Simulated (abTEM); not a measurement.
# High-resolution microscope picture of LiNbO₃ along [001]

LiNbO₃ in the trigonal space group R3c, a = 5.194 Å and c = 13.991 Å. Simulated picture (abTEM, multislice) for a parallel beam of 300 keV electrons through 14 Å of crystal, with a spherical aberration of 10 µm and a 35 mrad aperture. Underfocus counts as positive. On the right, the intensity at the marked columns in five pictures at separate settings of the focus.

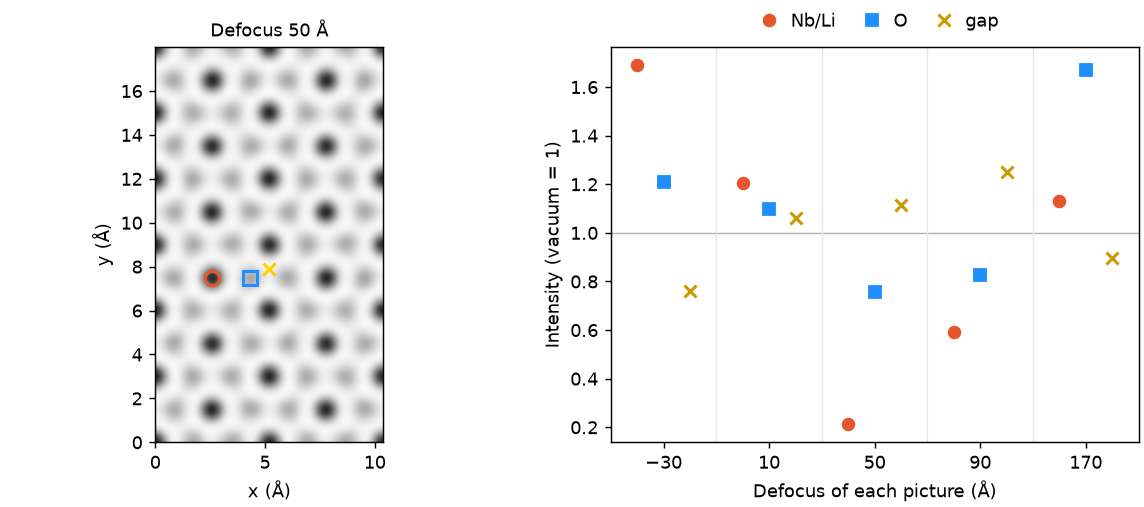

The Nb/Li column is dark at a defocus of 50 Å (0.21 of the vacuum level) and bright at −30 Å (1.69). Whether atoms look dark or bright is a matter of focus, which is why such pictures are read beside a simulation. In the picture shown, the darkest of these places is the Nb/Li column (0.21) and the brightest the gap (1.12).

Cost of the run (abTEM, HRTEM image, LiNbO3): 4.9 s of wall time on 1 thread of Arm Neoverse V2, shared host.
